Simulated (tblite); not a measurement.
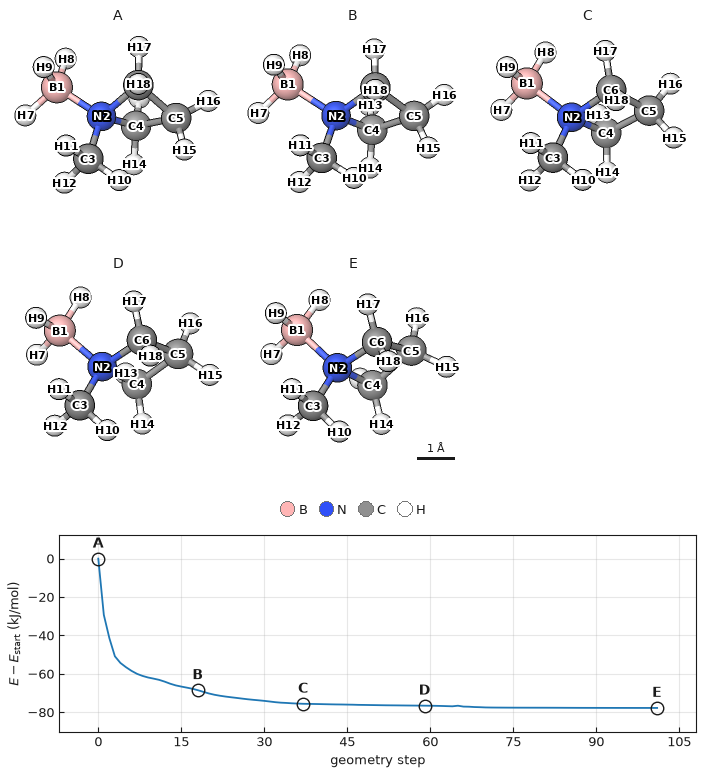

Frames of a relaxation of C4H12BN, marked on the history of the run. The picture is a ball-and-stick view, seen at a tilt.

The calculation used tblite 0.8.0, GFN2-xTB geometry optimisation, gas phase. 

**What happens along the run?**

After 101 geometry steps the energy has fallen by 77.7 kJ/mol. The atom that moves furthest after the best rigid fit is H15 (1.34 Å). By element the largest moves are H 1.34 Å, C 0.54 Å, B 0.25 Å, N 0.16 Å. Near-neighbour distances that change, for instance: B1–N2 1.500 → 1.637 Å, C3–H11 1.121 → 1.088 Å, N2–C4 1.447 → 1.478 Å, C5–C6 1.500 → 1.530 Å. Among the angles between lasting bonds that change: C5–C4–H13 108.8° → 116.9°, H7–B1–H9 107.0° → 113.0°, H13–C4–H14 116.0° → 110.0°. Among other motions, torsion angles change about N2–C6 by about 45°, N2–C4 by about 45°, C4–C5 by about 40°. The run took 0.84 s on 1 thread of Arm Neoverse N1 (shared host). From step 0 to 18: H15 moves most (0.29 Å), energy −68.5 kJ/mol. From step 18 to 37: H atoms move most (0.47 Å), energy −7.07 kJ/mol. From step 37 to 59: H atoms move most (0.38 Å), energy −0.98 kJ/mol. From step 59 to 101: H16 moves most (0.26 Å), energy −1.18 kJ/mol.
